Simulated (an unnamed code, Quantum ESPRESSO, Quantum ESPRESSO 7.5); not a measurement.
**2H-ZrCl2, 1 layer: biaxial strain by an ASE script**

How do the band edges of 2H-ZrCl2, 1 layer move against the vacuum when the sheet is stretched?

Main program and level: Quantum ESPRESSO 7.5; plane-wave DFT, PBE, GBRV ultrasoft pseudopotentials (geometry by the unnamed code with PAW datasets; geometry under PBE).

## Step 1: The starting structure

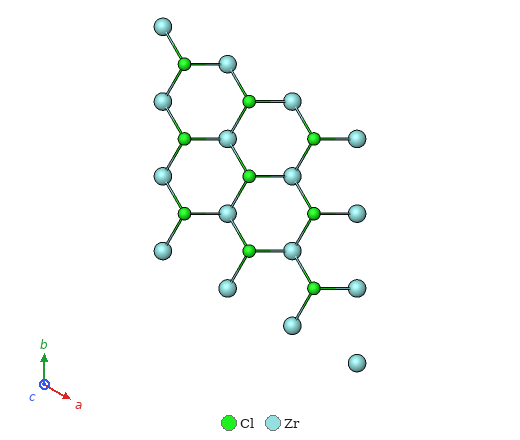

The starting structure, seen from above (chlorine green, zirconium light teal). 3×3×1 cells are drawn. Bonds to atoms that aren't drawn are left out. Some periodic images of atoms are drawn too.

The cell holds 3 atoms: 2 Cl and 1 Zr. Cell: a = 3.561 Å, b = 3.561 Å, c = 18.508 Å, α = 90.0°, β = 90.0°, γ = 120.0°. It derives from ZrCl2. Vacuum lies along c.

This sheet is a model structure: its symmetry is held, and its stability is not tested here.

## Step 2: Relaxation with the unnamed code

The geometry comes first, from a plane-wave PAW code, so that the later runs on this slab share one structure.

Contents of input.yaml:

```yaml
crystal:
  lattice:
    - [3.5607, 0.0, 0.0]
    - [-1.78035, 3.0836566553, 0.0]
    - [0.0, 0.0, 18.5084534599]
  atoms:
    - { symbol: Cl, position: [0.3333333333, 0.6666666667, 0.4052202425] }
    - { symbol: Zr, position: [0.0, 0.0, 0.5] }
    - { symbol: Cl, position: [0.3333333333, 0.6666666667, 0.5947797575] }
kpoints:
  mp_grid: { grid: [12, 12, 1] }
hamiltonian:
  xc: pbe
scf:
  occupations: { method: fermi_dirac, width: 0.05 }
  convergence: { dr2_threshold: 1.0e-08 }
efield:
  axis: 3
  dipole_correction: true
  ramp_position: 0.97
  ramp_width: 0.04
relax:
  f_tol: 0.01
  cell: { fix: [c, alpha, beta] }
output:
  write_potential: true
  write_density: true
  volumetric_format: npy
```

Command:

```
> dft run input.yaml --threads 2 --pin off --max-ram 4096MiB --backend cpu --events-out ev --progress --plain --runs-dir out
```

Numbers of over 12 decimals in the logs are rounded to 6 here.

The program printed:

```text
Warning: relax.cell: scf.convergence.dr2_threshold = 1e-8 eV is looser than the 3e-10 eV advised for a relaxation that steers and ends on the stress (1e-10 eV for each atom of the cell: 3). What an SCF threshold leaves in a stress goes as its square root, and in the free energy as the threshold itself, and one threshold admits the most on a small cell: [figures from the program's tests cut] Set scf.convergence.dr2_threshold to 3e-10 eV or tighter. The threshold is an SCF's pass mark: one that does not reach it within its budget of iterations ends unconverged, or closes short of it on a stop that the run arms, and scf.convergence.dr2_threshold's page says what that costs each kind of run
Engine: dft, x86_64-unknown-linux-gnu
Pseudopotentials: kind: paw
Pseudopotential: Cl, paw, valence charge 7, recommended cutoff 420 eV (normal), Cl.paw
Pseudopotential: Zr, paw, valence charge 12, recommended cutoff 420 eV (normal), Zr.paw
Functional definition: PBE
  parameter kappa = 0.804
  parameter beta = 0.066725
  exchange = pbe_x(kappa = kappa, mu = beta*pi^2/3)
  correlation = pbe_c(beta = beta)
Crystal: 3 atoms, lattice volume = 203.222 Å³
Basis set: ecut = 420 eV, 3943 PW (Γ), exchange–correlation on 48×48×250 points (8 copies of the dense FFT grid, shifted against one another)
Bands: 17, of which v1, the nominal top of the filled ones, is band 13 counted from 1 (12 counted from 0)
Symmetry: 6 space group operations
k-points: 19 of 144 (time reversal used)
Non-local potential: Cl, projectors of the file, l = 0: 2, l = 1: 2, l = 2: 2
Non-local potential: Zr, projectors of the file, l = 0: 3, l = 1: 2, l = 2: 2, l = 3: 2
PAW form: soft (Blöchl's): semilocal exchange-correlation on the pseudo side does not see the compensation charge
PAW one-centre angular grid: Cl, 110 points (default); XC on 64 Gauss nodes
PAW one-centre angular grid: Zr, 590 points (default); XC on 64 Gauss nodes
Initial density: superposition of atomic densities (neutral atoms: chi_scale 0, normalization atom), corrected by the library's trained network
Initial wavefunctions: pseudopotential atomic-orbital guess
Functional: x = pbe(κ = 0.804, μ = 0.219515), c = pbe(β = 0.066725)
SCF iter   1: F=—  HF=-6347.688659 eV  |F-HF|=—  |Δ(HF+E_count)|=         —  Δρ=2.68e-3  dr2=2.59e-2  ethr=1.77e-3  p=0.001 e·Å  D=6.65e-4 V/Å  ΔV_dip=-0.01 eV  dr2_dipole=1.57e-6  V_vac-E_F(+/−)=3.94/3.95 eV  ⟨swp⟩=7.2  Hψ=1885  notcnv=0
efield: sawtooth ramp at fractional position 0.9700 (set: `efield.ramp_position`, or a place that a band, a saddle search or an elastic batch's reference lends), width 0.0400; the density the first Hamiltonian is built on has a dipole p = 0.001 e·Å; the dipole correction subtracts the counter field D = 6.65e-4 V/Å, which shifts the + side's vacuum level by -0.01 eV against the − side's; the planar-averaged density in the ramp window peaks in size at 5.8e-5 e/Å³
preconditioner: auto → none  [insulator: Δε(μ)=0.985 eV  Ē_g=9.311 eV  σ=0.050 eV  W_gap=1.00  n_scr=10 (ndim 8)  ℏωp=11.1 eV  f_vac=0.631  D(μ)=0.00/eV (n_scr^D=0)  ε∞_Penn≈2.4]
SCF iter   2: F=—  HF=-6347.693314 eV  |F-HF|=—  |Δ(HF+E_count)|=   4.65e-3  Δρ=1.97e-3  dr2=2.51e-2  ethr=9.95e-5  p=-0.000 e·Å  D=-1.69e-4 V/Å  ΔV_dip=0.00 eV  dr2_dipole=2.28e-6  V_vac-E_F(+/−)=3.66/3.66 eV  ⟨swp⟩=2.8  Hψ=869  notcnv=0
SCF iter   3: F=—  HF=-6347.688201 eV  |F-HF|=—  |Δ(HF+E_count)|=   5.11e-3  Δρ=8.27e-4  dr2=5.37e-4  ethr=9.65e-5  p=0.000 e·Å  D=3.28e-4 V/Å  ΔV_dip=-0.01 eV  dr2_dipole=4.97e-7  V_vac-E_F(+/−)=3.83/3.84 eV  ⟨swp⟩=2.0  Hψ=529  notcnv=0
SCF iter   4: F=—  HF=-6347.689762 eV  |F-HF|=—  |Δ(HF+E_count)|=   1.56e-3  Δρ=2.55e-4  dr2=8.88e-5  ethr=2.06e-6  p=-0.000 e·Å  D=-4.09e-4 V/Å  ΔV_dip=0.01 eV  dr2_dipole=3.98e-6  V_vac-E_F(+/−)=3.83/3.83 eV  ⟨swp⟩=2.3  Hψ=534  notcnv=0
SCF iter   5: F=—  HF=-6347.689958 eV  |F-HF|=—  |Δ(HF+E_count)|=   1.95e-4  Δρ=7.86e-5  dr2=4.54e-5  ethr=3.41e-7  p=0.001 e·Å  D=8.36e-4 V/Å  ΔV_dip=-0.02 eV  dr2_dipole=1.36e-5  V_vac-E_F(+/−)=3.83/3.85 eV  ⟨swp⟩=2.3  Hψ=563  notcnv=0
SCF iter   6: F=—  HF=-6347.689956 eV  |F-HF|=—  |Δ(HF+E_count)|=   1.44e-6  Δρ=4.63e-5  dr2=4.76e-6  ethr=1.75e-7  p=-0.000 e·Å  D=-2.03e-4 V/Å  ΔV_dip=0.00 eV  dr2_dipole=8.06e-7  V_vac-E_F(+/−)=3.84/3.84 eV  ⟨swp⟩=2.0  Hψ=414  notcnv=0
SCF iter   7: F=—  HF=-6347.689926 eV  |F-HF|=—  |Δ(HF+E_count)|=   3.01e-5  Δρ=1.16e-5  dr2=2.03e-7  ethr=1.83e-8  p=-0.000 e·Å  D=-3.03e-5 V/Å  ΔV_dip=0.00 eV  dr2_dipole=1.50e-8  V_vac-E_F(+/−)=3.84/3.84 eV  ⟨swp⟩=2.9  Hψ=601  notcnv=0
SCF iter   8: F=—  HF=-6347.689926 eV  |F-HF|=—  |Δ(HF+E_count)|=   1.44e-7  Δρ=2.73e-6  dr2=1.02e-8  ethr=7.82e-10  p=-0.000 e·Å  D=-4.68e-6 V/Å  ΔV_dip=0.00 eV  dr2_dipole=3.37e-10  V_vac-E_F(+/−)=3.84/3.84 eV  ⟨swp⟩=2.4  Hψ=542  notcnv=0
SCF iter   9: F=-6347.689927 eV  HF=-6347.689927 eV  |F-HF|=2.16e-8  |Δ(HF+E_count)|=   6.96e-8  Δρ=5.72e-7  dr2=3.63e-10  ethr=3.85e-11  p=-0.000 e·Å  D=-3.29e-7 V/Å  ΔV_dip=0.00 eV  dr2_dipole=1.37e-13  V_vac-E_F(+/−)=3.84/3.84 eV  ⟨swp⟩=9.0  Hψ=2086  notcnv=0
SCF 1 converged in 9 iterations: F = -6347.689927 eV  dr2 = 3.63e-10
  greatest PAW one-centre occupation: 0.995 electrons in one spin orbital (limit 2), on the Zr atom at site 1 (counted from 0), in its partial waves of l = 0
relax step   1: F+E_penalty+E_count = -6347.68992653 eV  Δ(F+E_penalty+E_count) = +0.000e0 eV  max|allowed force component| = 7.271e-1 eV/Å  Δτ_max = 0.0000 Å  P = -2.408 GPa  Ω = 203.222 Å³  fix = [c, alpha, beta]  reactions: c -2.011 GPa  (9 SCF iters, accepted)
Crystal: 3 atoms, lattice volume = 184.413 Å³
Basis set: ecut = 420 eV, 3625 PW (Γ), exchange–correlation on 48×48×250 points (8 copies of the dense FFT grid, shifted against one another)
Initial density: handed on by an earlier stage of this run
Initial wavefunctions: those handed on with the density
iter 1 solved again at ethr=1.60e-3 eV; its pass at ethr=3.10e-3 eV (dr2=4.16e-1 eV) is discarded
SCF iter   1: F=—  HF=-6347.899578 eV  |F-HF|=—  |Δ(HF+E_count)|=         —  Δρ=7.27e-3  dr2=4.17e-1  ethr=1.60e-3  p=-0.000 e·Å  D=-9.73e-7 V/Å  ΔV_dip=0.00 eV  dr2_dipole=1.60e-10  V_vac-E_F(+/−)=4.15/4.15 eV  ⟨swp⟩=1.2  Hψ=2407  notcnv=0
[...]
SCF iter   7: F=—  HF=-6347.865637 eV  |F-HF|=—  |Δ(HF+E_count)|=   3.83e-7  Δρ=9.94e-6  dr2=1.32e-6  ethr=2.67e-9  p=-0.000 e·Å  D=-1.48e-4 V/Å  ΔV_dip=0.00 eV  dr2_dipole=4.27e-7  V_vac-E_F(+/−)=3.65/3.64 eV  ⟨swp⟩=2.6  Hψ=610  notcnv=0  recentre
SCF iter   8: F=—  HF=-6347.865637 eV  |F-HF|=—  |Δ(HF+E_count)|=   2.72e-7  Δρ=3.62e-6  dr2=1.23e-8  ethr=2.67e-9  p=0.000 e·Å  D=4.63e-6 V/Å  ΔV_dip=-0.00 eV  dr2_dipole=3.87e-10  V_vac-E_F(+/−)=3.64/3.64 eV  ⟨swp⟩=2.0  Hψ=427  notcnv=0
SCF iter   9: F=-6347.865637 eV  HF=-6347.865637 eV  |F-HF|=6.84e-10  |Δ(HF+E_count)|=  1.23e-10  Δρ=1.17e-6  dr2=1.52e-9  ethr=3.85e-11  p=0.000 e·Å  D=3.80e-7 V/Å  ΔV_dip=-0.00 eV  dr2_dipole=9.41e-12  V_vac-E_F(+/−)=3.64/3.64 eV  ⟨swp⟩=9.3  Hψ=2185  notcnv=0
SCF 3 converged in 9 iterations: F = -6347.865637 eV  dr2 = 1.52e-9
relax step   3: F+E_penalty+E_count = -6347.86563658 eV  Δ(F+E_penalty+E_count) = -5.943e-2 eV  max|allowed force component| = 1.762e-1 eV/Å  Δτ_max = 0.0975 Å  P = -0.239 GPa  Ω = 185.859 Å³  energy of the carried Pulay correction = +3.384e-4 eV  fix = [c, alpha, beta]  reactions: c -0.527 GPa  (9 SCF iters, accepted)
[...]
relax step   4: F+E_penalty+E_count = -6347.86957794 eV  Δ(F+E_penalty+E_count) = -3.941e-3 eV  max|allowed force component| = 1.425e-2 eV/Å  Δτ_max = 0.0249 Å  P = -0.073 GPa  Ω = 187.236 Å³  energy of the carried Pulay correction = +3.105e-4 eV  fix = [c, alpha, beta]  reactions: c -0.042 GPa  (8 SCF iters, accepted)
[...]
relax step   5: F+E_penalty+E_count = -6347.86972585 eV  Δ(F+E_penalty+E_count) = -1.479e-4 eV  max|allowed force component| = 2.022e-3 eV/Å  Δτ_max = 0.0002 Å  P = +0.008 GPa  Ω = 186.673 Å³  energy of the carried Pulay correction = +3.219e-4 eV  fix = [c, alpha, beta]  reactions: c +0.006 GPa  (6 SCF iters, accepted)
Initial wavefunctions: pseudopotential atomic-orbital guess (no wavefunctions were taken with the density)
iter 1 solved again at ethr=4.11e-7 eV; its pass at ethr=3.10e-3 eV (dr2=1.07e-4 eV) is discarded
SCF iter   1: F=—  HF=-6347.869577 eV  |F-HF|=—  |Δ(HF+E_count)|=         —  Δρ=3.15e-5  dr2=2.02e-7  ethr=4.11e-7  p=-0.000 e·Å  D=-2.89e-6 V/Å  ΔV_dip=0.00 eV  dr2_dipole=7.36e-11  V_vac-E_F(+/−)=3.58/3.58 eV  ⟨swp⟩=4.0  Hψ=3021  notcnv=0
efield: sawtooth ramp at fractional position 0.9700 (set: `efield.ramp_position`, or a place that a band, a saddle search or an elastic batch's reference lends), width 0.0400; the density the first Hamiltonian is built on has a dipole p = -0.000 e·Å; the dipole correction subtracts the counter field D = -2.89e-6 V/Å, which shifts the + side's vacuum level by +0.00 eV against the − side's; the planar-averaged density in the ramp window peaks in size at 3.3e-7 e/Å³
preconditioner: auto → none  [insulator: Δε(μ)=1.022 eV  Ē_g=10.021 eV  σ=0.050 eV  W_gap=1.00  n_scr=10 (ndim 8)  ℏωp=11.5 eV  f_vac=0.637  D(μ)=0.00/eV (n_scr^D=0)  ε∞_Penn≈2.3]
SCF iter   2: F=—  HF=-6347.869444 eV  |F-HF|=—  |Δ(HF+E_count)|=   1.33e-4  Δρ=1.56e-5  dr2=4.97e-8  ethr=7.75e-10  p=0.000 e·Å  D=3.08e-6 V/Å  ΔV_dip=-0.00 eV  dr2_dipole=3.36e-10  V_vac-E_F(+/−)=3.58/3.58 eV  ⟨swp⟩=3.0  Hψ=686  notcnv=0
SCF iter   3: F=—  HF=-6347.869444 eV  |F-HF|=—  |Δ(HF+E_count)|=   1.79e-7  Δρ=3.62e-6  dr2=1.06e-7  ethr=1.91e-10  p=-0.000 e·Å  D=-2.84e-5 V/Å  ΔV_dip=0.00 eV  dr2_dipole=1.48e-8  V_vac-E_F(+/−)=3.58/3.58 eV  ⟨swp⟩=2.0  Hψ=570  notcnv=0  recentre
SCF iter   4: F=-6347.869444 eV  HF=-6347.869444 eV  |F-HF|=3.56e-9  |Δ(HF+E_count)|=   2.11e-8  Δρ=1.35e-6  dr2=4.18e-9  ethr=3.85e-11  p=0.000 e·Å  D=6.63e-6 V/Å  ΔV_dip=-0.00 eV  dr2_dipole=1.09e-9  V_vac-E_F(+/−)=3.58/3.58 eV  ⟨swp⟩=9.3  Hψ=2598  notcnv=0
SCF 6 converged in 4 iterations: F = -6347.869444 eV  dr2 = 4.18e-9
relax step   6: F+E_penalty+E_count = -6347.86944410 eV  Δ(F+E_penalty+E_count) = +2.818e-4 eV  max|allowed force component| = 2.262e-3 eV/Å  Δτ_max = 0.0000 Å  P = +0.008 GPa  Ω = 186.673 Å³  fix = [c, alpha, beta]  reactions: c +0.007 GPa  stress off target by 8.45e-3 GPa on what of the cell is left free  SCF on the basis re-selected at this cell (its energy is not comparable with the rows above)  (4 SCF iters)
basis re-selected at this cell: Δ(F+E_penalty+E_count) = +2.818e-4 eV, ΔP = -0.000 GPa vs the last step (what re-selecting the basis moved, of the pressure what is left beyond the Pulay correction that the steps carried, after the strain that the cell walked since its last selection, with what the two solves' SCF thresholds leave and, on support functions, any second-order correction that the steps lacked; it is no m [...]
WARN: The output density's exchange-correlation potential varies sharply where the density is thin. Do not read a vacuum level from v_tot or v_xc, or from such a field of the output density. On a cell that repeats whose density bears no net charge and no dipole along the vacuum's axis use v_es (v_loc + v_h of the components); under efield.dipole_correction with no amplitude use v_es + v_field, which holds any externa [...]
SCF converged after 4 iterations
Free energy (F): -6347.869444 eV
Harris-Foulkes:  -6347.869444 eV  (|F-HF|=3.56e-9)
Internal energy: -6347.869441 eV  (E = F + TS)
E sigma→0 (E₀):  -6347.869443 eV
Entropy (-TS):   -0.000003 eV (-0.001 meV/atom)
Fermi energy:    1.089346 eV
Dipole field:    D = -0.000039 V/Å  (p = -0.000041 e·Å, saw-weighted, corrected)
Work function:   Φ+ = 3.5794 eV   Φ− = 3.5787 eV
Levels:          The Fermi level and band energies are counted from a zero that moves with the ramp; work functions are not
--- Per-component energies (eV) ---
  E_band       = -386.340511
  E_kinetic    = 657.221614
  E_local      = -11480.254081  (includes V_loc(G=0)·N_el)
  E_nonlocal   = 136.452014
  E_hartree    = 5405.170920
  E_xc         = -376.787033
  E_vxc        = -436.287160  (∫ρ·V_xc dr)
  E_paw        = -4272.455257  (= ΣΔE_a)
  E_vpaw       = -73.813980  (= ΣTr[D̂ρ^β])
  E_aug_tail   = 0.000205  (compensation charges beyond the density's cutoff)
  E_efield     = 0.000000  (sawtooth field / dipole correction)
  E_vefield    = 0.000189  (∫n·V_field dr)
  E_ewald      = 3582.782177
  E_smearing   = -0.000003  (= −TS)
  E_closure    = -0.000000  (closes the sum)
  Σ components = -6347.869444   (vs F -6347.869444, Δ=0.00e0)
--- Forces (eV/Å), atoms counted from 1 ---
  atom   1  Cl     0.00000000    -0.00000000    -0.00225503
  atom   2  Zr     0.00000000    -0.00000000     0.00001753
  atom   3  Cl     0.00000000    -0.00000000     0.00225873
  max |Σ_I F_I| component: 2.12e-5 eV/Å
--- Stress (GPa, compression-positive) ---
        0.008452       0.000000       0.000000
        0.000000       0.008452      -0.000000
        0.000000      -0.000000       0.006666
  P = ⅓ Tr σ = 0.0079 GPa (0.079 kbar)
--- Band table (eV; the first three rows and the last of 19) ---
  k-point 0: bands = [... 9 lower, -3.9134, -3.6705, -3.6705, 0.1107, 1.8075, 1.8075, 2.6291, 2.6291]
  k-point 1: bands = [... 9 lower, -3.9075, -3.7854, -3.7485, 0.1039, 1.7289, 1.8851, 2.5728, 2.7303]
  k-point 2: bands = [... 9 lower, -4.0386, -3.9484, -3.8977, 0.0163, 1.6999, 2.1337, 2.5571, 2.9813]
  k-point 18: bands = [... 9 lower, -5.3003, -4.9475, -4.5732, 0.6241, 2.6948, 3.0036, 3.4424, 4.2549]
--- Relaxed structure (5 steps of the walk, 5 accepted, 1 SCFs on fresh bases) ---
  F+E_penalty+E_count = -6347.86944410 eV   max|allowed force component| = 2.262e-3 eV/Å   (the final SCF, on the basis selected at the relaxed cell)
  cell:  # Å, volume = 186.6732 Å³
    - [3.412641, 0, 0]
    - [-1.706320, 2.955434, 0]
    - [0, 0, 18.5084534599]
  atoms:
    - { symbol: Cl, position: [0.333333, 0.666667, 0.407510] }
    - { symbol: Zr, position: [0, -2.878355989888596e-17, 0.500000] }
    - { symbol: Cl, position: [0.333333, 0.666667, 0.592491] }
```

Wall time 18 s (2 threads of Intel Xeon Platinum 8259CL at 2.50GHz (Skylake/Cascade Lake), shared host); peak memory 0.49 GiB; 35 s of CPU time.

Step by step:

```
step  energy less that of the first step (eV)  largest force component (eV/Å)  pressure (GPa)  volume (Å³)
   1                                   0.0000                          0.7271           -2.41       203.22
   2                                  -0.1163                          0.7747            1.61       184.41
   3                                  -0.1757                          0.1762           -0.24       185.86
   4                                  -0.1797                          0.0143           -0.07       187.24
   5                                  -0.1798                          0.0020            0.01       186.67
  6*                                  -0.1795                          0.0023            0.01       186.67
```

Relaxation steps marked * repeat the geometry before them on a plane-wave basis chosen anew for their cell, so energy and pressure can jump there.

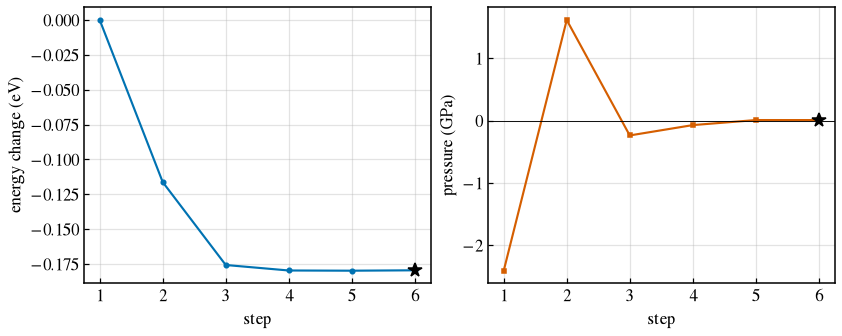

Energy and pressure along the relaxation. Stars mark steps on a basis chosen anew.

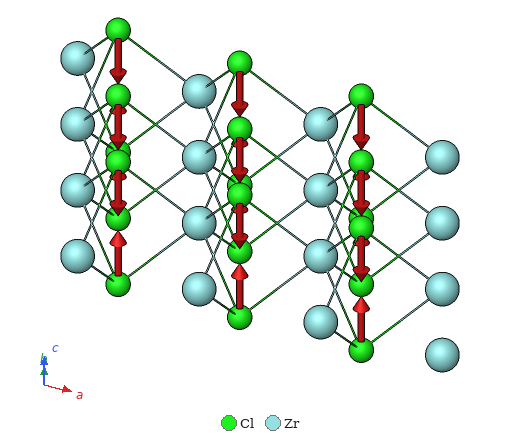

Displacements in the relaxation, exaggerated, measured against the changing cell; the longest in the cell stands for 0.04 Å. Bonds to atoms that aren't drawn are left out. 3×3×1 cells are drawn. Some periodic images of atoms are drawn too.

```
cell as run  before  after  change
      a (Å)   3.561  3.413  -4.2 %
      b (Å)   3.561  3.413  -4.2 %
```

The atoms that moved most (Å, along periodic axes as changes of fractional coordinates times the final cell, across vacuum about the mean position):

```
atom     dx     dy      dz  length
 Cl1  0.000  0.000   0.042   0.042
 Cl3  0.000  0.000  -0.042   0.042
```

The relaxed structure:

```cif
data_structure
_symmetry_space_group_name_H-M 'P 1'
_symmetry_Int_Tables_number 1
_cell_length_a 3.4126
_cell_length_b 3.4126
_cell_length_c 18.5085
_cell_angle_alpha 90.000
_cell_angle_beta 90.000
_cell_angle_gamma 120.000
_cell_volume 186.67
loop_
_atom_site_label
_atom_site_type_symbol
_atom_site_fract_x
_atom_site_fract_y
_atom_site_fract_z
_atom_site_occupancy
Cl1 Cl 0.33333 0.66667 0.40751 1
Zr2 Zr 0.00000 0.00000 0.50000 1
Cl3 Cl 0.33333 0.66667 0.59249 1
```

Read from the output:

| Property | Result |
| --- | --- |
| free energy | -6347.8694 eV |
| Fermi energy | 1.089 eV |
| gap by band count | 1.022 eV |
| symmetry operations | 6 |
| dipole along the normal | -4.06e-5 e·Å |
| vacuum level at the upper face over a Fermi level inside the gap | 3.579 eV |
| vacuum level at the lower face over a Fermi level inside the gap | 3.579 eV |

(Part 1 of 2 ends here.)

[Logs are printed without paths, hosts, clocks, repeated set-up lines and the standing remarks that a program may print on its own settings, such as how far it seeks lower states.]

[Hosts, paths, dates, database ids (printed as entryN), source tags and the programs' standing remarks are cut or masked in the printed files.]

[Maps of the electrostatic potential energy from the unnamed code leave out the sawtooth potential of an applied field or a dipole correction, so their vacuum need not be flat; planar profiles and work functions include it.]
